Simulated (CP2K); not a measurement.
**BSiPH6 (SMILES BP[SiH3]) at IPEA1-xTB**

What is the vertical ionisation energy of BSiPH6 at IPEA1-xTB? 

The results are computed with CP2K 2026.2.

1 further run of the same task is left out (it didn't finish).

## (1) Starting point

BSiPH6 has 9 atoms, charge 0, and is taken as a singlet. SMILES: `BP[SiH3]`. The shape is that of a GFN2-xTB optimisation.

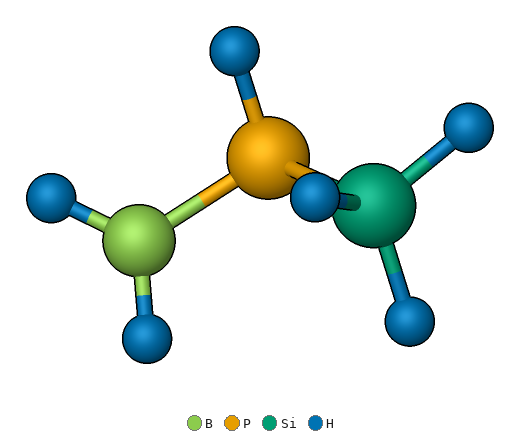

Viewed from a chosen angle; boron green, phosphorus amber, silicon teal, hydrogen blue.

## (2) A single-point energy at IPEA1-xTB

The input, molecule.xyz:

```xyz
9

B     -1.150820     0.860120    -1.108830
P      0.607860     0.538690    -0.734340
Si     0.695840    -0.990790     0.877010
H     -1.827850    -0.051530    -1.395000
H     -1.555930     1.953480    -1.191980
H      1.018830     1.667400    -0.058420
H      2.106390    -1.089020     1.248100
H      0.202570    -2.239040     0.298940
H     -0.096890    -0.649330     2.064510
```

The input, qs.inp:

```
&global
    project_name qs
    run_type ENERGY
    print_level MEDIUM
&end global

&force_eval
    method QUICKSTEP
    &dft
        charge 0
        multiplicity 1
        &qs
            method XTB
            eps_default 1.0E-10
            &xtb
                gfn_type TBLITE
                &tblite
                    method IPEA1
                &end tblite
                check_atomic_charges F
            &end xtb
        &end qs
        &poisson
            periodic NONE
            poisson_solver ANALYTIC
        &end poisson
        &scf
            scf_guess ATOMIC
            eps_scf 1.0E-07
            max_scf 150
            added_mos 2
            &diagonalization
                algorithm STANDARD
            &end diagonalization
            &mixing
                method DIRECT_P_MIXING
                alpha 0.4
            &end mixing
            &smear ON
                method FERMI_DIRAC
                electronic_temperature [K] 300
            &end smear
        &end scf
        &print
            &moments
                periodic F
                reference COM
                max_moment 1
            &end moments
            &mo ON
                energies T
                occupation_numbers T
                ndigits 6
                &each
                    qs_scf 0
                &end each
                add_last NUMERIC
            &end mo
            &hirshfeld OFF
            &end hirshfeld
        &end print
    &end dft
    # structure
    &subsys
        # box in angstrom
        &cell
            abc [angstrom] 11.9 12.2 11.5
            periodic NONE
        &end cell
        &topology
            coord_file_name molecule.xyz
            coord_file_format XYZ
            &center_coordinates
            &end center_coordinates
        &end topology
    &end subsys
&end force_eval
```

Launch:

```
OMP_NUM_THREADS=1 cp2k.psmp qs.inp > qs.out
```

The program printed:

```text
CP2K| version string:                                       CP2K version 2026.2
[...]
 GLOBAL| Method name                                                        CP2K
[...]
 GLOBAL| Run type                                                         ENERGY
[...]
                             - Atoms:                                          9
[...]
                             - Spherical basis functions:                     35
[...]
 Number of electrons:                                                         18
[...]
  *** SCF run converged in    13 steps ***
[...]
  Fermi energy:                                                -0.32767755990481
[...]
 TB_DIPOLE| Moment [Debye]          1.12606077      -0.28003470       0.96232474
 TB_DIPOLE| Derivative [a.u.]       0.00000000       0.00000000       0.00000000
[...]
 ENERGY| Total FORCE_EVAL ( QS ) energy [hartree]             -9.406781205473459
[...]
```

It took 0.9 s on 1 thread of Intel Xeon 6975P-C (Granite Rapids), shared host; peak memory 0.19 GiB.

## (3) The doublet cation

molecule.xyz is that of step 2.

The input, run.inp:

```
&GLOBAL
  PROJECT_NAME run
  RUN_TYPE ENERGY
  PRINT_LEVEL MEDIUM
&END
&FORCE_EVAL
  METHOD QS
  &DFT
    CHARGE 1
    MULTIPLICITY 2
    SPIN_POLARIZED T
    &QS
      METHOD XTB
      EPS_DEFAULT 1.0E-10
      &XTB
        GFN_TYPE TBLITE
        &TBLITE
          METHOD IPEA1
        &END
        CHECK_ATOMIC_CHARGES F
      &END
    &END
    ! cluster boundary conditions
    &POISSON
      PERIODIC NONE
      POISSON_SOLVER ANALYTIC
    &END
    &SCF
      SCF_GUESS ATOMIC
      EPS_SCF 1.0E-07
      MAX_SCF 150
      ADDED_MOS 4
      &DIAGONALIZATION
        ALGORITHM STANDARD
      &END
      &MIXING
        METHOD DIRECT_P_MIXING
        ALPHA 0.4
      &END
      &SMEAR ON
        METHOD FERMI_DIRAC
        ELECTRONIC_TEMPERATURE [K] 300
      &END
    &END
    &PRINT
      &MOMENTS
        PERIODIC F
        REFERENCE COM
        MAX_MOMENT 1
      &END
      &MO ON
        ENERGIES T
        OCCUPATION_NUMBERS T
        NDIGITS 6
        &EACH
          QS_SCF 0
        &END
        ADD_LAST NUMERIC
      &END
      &HIRSHFELD OFF
      &END
    &END
  &END
  &SUBSYS
    &CELL
      ABC 11.9 12.2 11.5
      PERIODIC NONE
    &END
    &TOPOLOGY
      COORD_FILE_NAME molecule.xyz
      COORD_FILE_FORMAT XYZ
      &CENTER_COORDINATES
      &END
    &END
  &END
&END
```

Launch:

```
OMP_NUM_THREADS=1 cp2k.psmp -i run.inp -o run.out
```

The program printed:

```text
CP2K| version string:                                       CP2K version 2026.2
[...]
 GLOBAL| Method name                                                        CP2K
[...]
 GLOBAL| Run type                                                         ENERGY
[...]
                             - Atoms:                                          9
[...]
                             - Spherical basis functions:                     35
[...]
 Number of electrons:                                                          9
[...]
  *** SCF run converged in    19 steps ***
[...]
  Fermi energy:                                                -0.62859286803692
[...]
 TB_DIPOLE| Moment [Debye]          0.09011021       0.03418330       1.42080237
 TB_DIPOLE| Derivative [a.u.]       0.00000000       0.00000000       0.00000000
[...]
 ENERGY| Total FORCE_EVAL ( QS ) energy [hartree]             -8.872212807529609
[...]
```

Wall time 0.88 s (1 thread of Intel Xeon 6975P-C (Granite Rapids), shared host); peak memory 0.19 GiB.

## (4) Outcome

Level: IPEA1-xTB.

| quantity | value |
| --- | --- |
| singlet BSiPH6: total energy | -9.40678 Eh |
| singlet BSiPH6: dipole moment (from atomic charges alone) | 1.51 D |
| singlet BSiPH6: HOMO energy | -12.10 eV |
| singlet BSiPH6: LUMO energy | -8.02 eV |
| singlet BSiPH6: HOMO–LUMO gap | 4.08 eV |
| doublet cation: total energy | -8.87221 Eh |
| doublet cation: HOMO energy (highest over α and β) | -17.24 eV |
| doublet cation: LUMO energy (lowest over α and β) | -16.97 eV |
| vertical ionisation energy (to the doublet cation) | 14.546 eV |

**Reading.** The vertical ionisation energy comes to 14.55 eV (1404 kJ/mol). xTB total energies overstate such differences by several eV unless an empirical shift is taken off; none is applied here. The dipole (singlet BSiPH6) comes from point charges on the atoms alone, without atomic dipoles, so it is partial.
